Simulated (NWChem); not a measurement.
Run report: AsPH$_{6}$, single-point calculation

- system: AsPH$_{6}$
- method: CAM-B3LYP/6-31G*, RKS, dispersion D3(0) (NWChem 7.3.0)

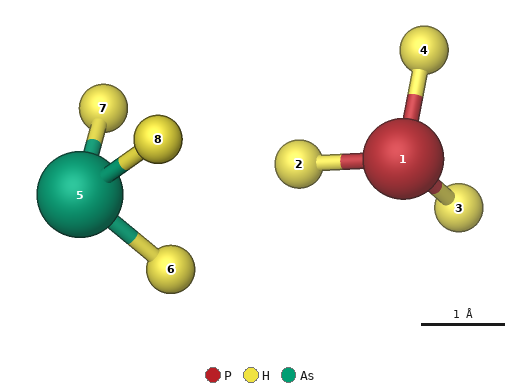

**Figure 1.** The structure as given in the input (ball-and-stick view, seen at a tilt; atoms are numbered from 1 in the order of the input).

Input file
```
echo
start a
title "AsH6P CAM-B3LYP"
memory total 2200 mb
geometry units atomic noautosym nocenter noautoz
 P    0.65380744  -0.61699558  -0.62893865
 H    1.19219042  -0.06425069   1.94071094
 H   -1.90015741  -1.25288842  -0.10813013
 H    0.05419735   1.93413469  -1.20360436
 As   6.89802948  -1.06030643   4.02379384
 H    4.59050380  -2.68390243   3.46872458
 H    5.30073847   1.32379094   4.20645476
 H    7.39514083  -0.63302046   1.22388112
end
basis spherical bse
 P library 6-31G*
 H library 6-31G*
 As library 6-31G*
end
dft
 xc xcamb88 1.00 lyp 0.81 vwn_5 0.19 hfexch 1.00
 cam 0.33 cam_alpha 0.19 cam_beta 0.46
 mult 1
 disp vdw 3
 grid fine
 convergence energy 1e-08
 direct
 maxiter 100
 mulliken
 print low
end
task dft energy
```

Launch command:
```bash
nwchem a.nw > a.out
```

Output
```
============================== echo of input deck ==============================
echo
start a
title "AsH6P CAM-B3LYP"
memory total 2200 mb
geometry units atomic noautosym nocenter noautoz
 P    0.65380744  -0.61699558  -0.62893865
 H    1.19219042  -0.06425069   1.94071094
 H   -1.90015741  -1.25288842  -0.10813013
 H    0.05419735   1.93413469  -1.20360436
 As   6.89802948  -1.06030643   4.02379384
 H    4.59050380  -2.68390243   3.46872458
 H    5.30073847   1.32379094   4.20645476
 H    7.39514083  -0.63302046   1.22388112
end
basis spherical bse
 P library 6-31G*
 H library 6-31G*
 As library 6-31G*
end
dft
 xc xcamb88 1.00 lyp 0.81 vwn_5 0.19 hfexch 1.00
 cam 0.33 cam_alpha 0.19 cam_beta 0.46
 mult 1
 disp vdw 3
 grid fine
 convergence energy 1e-08
 direct
 maxiter 100
 mulliken
 print low
end
task dft energy
================================================================================

             Northwest Computational Chemistry Package (NWChem) 7.3.0
             --------------------------------------------------------

           Job information
           ---------------

    nwchem branch   = 7.3.0
    use scalapack   = T
    input           = a.nw
    prefix          = a.
    data base       = ./a.db
    status          = startup
    nproc           =        1

           Memory information
           ------------------

    heap     =     72089596 doubles =      550.0 Mbytes
    stack    =     72089601 doubles =      550.0 Mbytes
    global   =    144179200 doubles =     1100.0 Mbytes (distinct from heap & stack)
    total    =    288358397 doubles =     2200.0 Mbytes
    verify   = yes
    hardfail = no

           Directory information
           ---------------------

  0 permanent = .
  0 scratch   = .

                                NWChem Input Module
                                -------------------

                                  AsH6P CAM-B3LYP
                                  ---------------

                             Geometry "geometry" -> ""
                             -------------------------

 Output coordinates in a.u. (scale by  1.000000000 to convert to a.u.)

  No.       Tag          Charge          X              Y              Z
 ---- ---------------- ---------- -------------- -------------- --------------
    1 P                   15.0000     0.65380744    -0.61699558    -0.62893865
    2 H                    1.0000     1.19219042    -0.06425069     1.94071094
    3 H                    1.0000    -1.90015741    -1.25288842    -0.10813013
    4 H                    1.0000     0.05419735     1.93413469    -1.20360436
    5 As                  33.0000     6.89802948    -1.06030643     4.02379384
    6 H                    1.0000     4.59050380    -2.68390243     3.46872458
    7 H                    1.0000     5.30073847     1.32379094     4.20645476
    8 H                    1.0000     7.39514083    -0.63302046     1.22388112

      Atomic Mass
      -----------

      P                 30.973760
      H                  1.007825
      As                74.921600

 Effective nuclear repulsion energy (a.u.)     136.6261830500

            Nuclear Dipole moment (a.u.)
            ----------------------------
        X                 Y               Z
 ---------------- ---------------- ----------------
   254.0746979000   -45.6211822600   132.8791538800

            XYZ format geometry
            -------------------
     8
 geometry
 P                     0.34598002    -0.32650002    -0.33282002
 H                     0.63088005    -0.03400000     1.02698008
 H                    -1.00552007    -0.66300005    -0.05722000
 H                     0.02868000     1.02350007    -0.63692004
 As                    3.65028026    -0.56109004     2.12930015
 H                     2.42919017    -1.42026010     1.83557013
 H                     2.80503020     0.70052005     2.22596016
 H                     3.91334028    -0.33498003     0.64765004

 ==============================================================================
                                internuclear distances
 ------------------------------------------------------------------------------
       center one      |      center two      | atomic units |       a.u.
 ------------------------------------------------------------------------------
    2 H                |   1 P                |     2.68300  |     2.68300
    3 H                |   1 P                |     2.68297  |     2.68297
    4 H                |   1 P                |     2.68292  |     2.68292
    6 H                |   5 As               |     2.87556  |     2.87556
    7 H                |   5 As               |     2.87552  |     2.87552
    8 H                |   5 As               |     2.87562  |     2.87562
 ------------------------------------------------------------------------------
                         number of included internuclear distances:          6
 ==============================================================================

 ==============================================================================
                                 internuclear angles
 ------------------------------------------------------------------------------
        center 1       |       center 2       |       center 3       |  degrees
 ------------------------------------------------------------------------------
    2 H                |   1 P                |   3 H                |    93.09
    2 H                |   1 P                |   4 H                |    93.10
    3 H                |   1 P                |   4 H                |    93.11
    6 H                |   5 As               |   7 H                |    91.98
    6 H                |   5 As               |   8 H                |    91.99
    7 H                |   5 As               |   8 H                |    91.99
 ------------------------------------------------------------------------------
                            number of included internuclear angles:          6
 ==============================================================================

                      Basis "ao basis" -> "" (spherical)
                      -----
  [basis functions not shown]

 Summary of "ao basis" -> "" (spherical)
 ------------------------------------------------------------------------------
       Tag                 Description            Shells   Functions and Types
 ---------------- ------------------------------  ------  ---------------------
 P                           6-31G*                  8       18   4s3p1d
 H                           6-31G*                  2        2   2s
 As                          6-31G*                 12       32   5s4p3d

                                 NWChem DFT Module
                                 -----------------

                                  AsH6P CAM-B3LYP

  int_init: cando_txs set to always be  F
  Caching 1-el integrals
   Time after variat. SCF:      0.3

     ---------------------------------------------
      Total Density - Mulliken Population Analysis
     ---------------------------------------------

    Atom       Charge   Shell Charges
 -----------   ------   -------------------------------------------------------
    1 P   15    15.29   2.00  2.00  5.98  1.21  2.34  0.55  1.14  0.07
    2 H    1     0.91   0.44  0.47
    3 H    1     0.90   0.44  0.46
    4 H    1     0.90   0.44  0.46
    5 As  33    33.26   2.00  2.00  6.00  2.00  5.99  1.42  2.45  0.37  0.95  6.91  2.95  0.22
    6 H    1     0.91   0.43  0.49
    7 H    1     0.91   0.43  0.48
    8 H    1     0.91   0.43  0.48
   Time prior to 1st pass:      0.3

           Memory utilization after 1st SCF pass:
           Heap Space remaining (MW):       35.84            35842732
          Stack Space remaining (MW):       72.09            72089044

   convergence    iter        energy       DeltaE   RMS-Dens  Diis-err    time
 ---------------- ----- ----------------- --------- --------- ---------  ------
 d= 0,ls=0.0,diis     1  -2580.5747525859 -2.72D+03  6.15D-03  1.94D-01     1.8
 d= 0,ls=0.0,diis     2  -2580.6006692829 -2.59D-02  1.42D-03  2.25D-02     3.1
 d= 0,ls=0.0,diis     3  -2580.6018988056 -1.23D-03  4.56D-04  4.03D-03     4.6
 d= 0,ls=0.0,diis     4  -2580.6020669462 -1.68D-04  1.41D-04  1.60D-04     6.2
 d= 0,ls=0.0,diis     5  -2580.6020788545 -1.19D-05  4.59D-05  1.70D-06     7.7
 d= 0,ls=0.0,diis     6  -2580.6020793546 -5.00D-07  7.73D-06  1.07D-07     9.2
 d= 0,ls=0.0,diis     7  -2580.6020793794 -2.48D-08  2.08D-06  3.09D-09    10.7
 d= 0,ls=0.0,diis     8  -2580.6020793804 -1.02D-09  3.04D-07  7.10D-11    12.2

         Total DFT energy =    -2580.602079380374
      One electron energy =    -3861.603119434476
           Coulomb energy =     1252.942272555957
    Exchange-Corr. energy =     -108.565211597514
 Nuclear repulsion energy =      136.626183050020

    Dispersion correction =       -0.002203954361

 Numeric. integr. density =       53.999998264125

     Total iterative time =     11.9s

     ---------------------------------------------
      Total Density - Mulliken Population Analysis
     ---------------------------------------------

    Atom       Charge   Shell Charges
 -----------   ------   -------------------------------------------------------
    1 P   15    15.08   2.00  2.00  5.97  1.23  2.41  0.52  0.86  0.10
    2 H    1     0.98   0.50  0.48
    3 H    1     0.97   0.50  0.47
    4 H    1     0.97   0.50  0.47
    5 As  33    33.14   2.00  2.00  6.00  2.00  5.98  1.49  2.56  0.29  0.70  6.89  2.93  0.30
    6 H    1     0.95   0.48  0.48
    7 H    1     0.96   0.48  0.48
    8 H    1     0.94   0.47  0.47

     -------------------------------------------
      Total Density - Lowdin Population Analysis
     -------------------------------------------

    Atom       Charge   Shell Charges
 -----------   ------   -------------------------------------------------------
    1 P   15    15.09   2.00  1.99  5.89  0.98  2.17  0.56  1.39  0.12
    2 H    1     0.97   0.49  0.48
    3 H    1     0.97   0.49  0.48
    4 H    1     0.97   0.49  0.48
    5 As  33    33.17   2.00  2.00  5.99  1.99  5.89  1.13  2.28  0.50  1.24  6.67  3.08  0.40
    6 H    1     0.94   0.46  0.48
    7 H    1     0.95   0.46  0.48
    8 H    1     0.94   0.46  0.48

 Task  times  cpu:       12.2s     wall:       12.2s
 Total times  cpu:       12.2s     wall:       12.2s
```

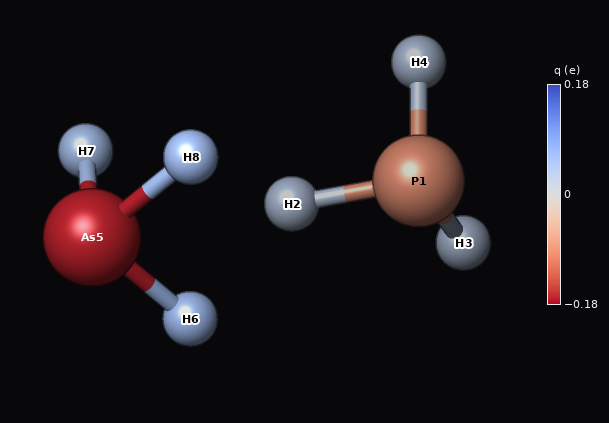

**Figure 2.** Löwdin charges, as the colour of each atom (ball-and-stick view, seen at a tilt; atoms are numbered from 1 in the order of the input). By element: P −0.09, H +0.03 to +0.06 and As −0.17 e.

Summary

```json
{"quantity": "outcome", "value": "converged"}
{"quantity": "total energy", "value": "−2580.602079 hartree"}
{"quantity": "dispersion energy", "value": "−0.002204 hartree"}
{"quantity": "hardware", "value": "1 thread of Intel Xeon (Sapphire Rapids), 16 GiB of memory available, shared host"}
{"quantity": "wall time", "value": "13 s"}
{"quantity": "peak memory", "value": "0.12 GiB"}
```
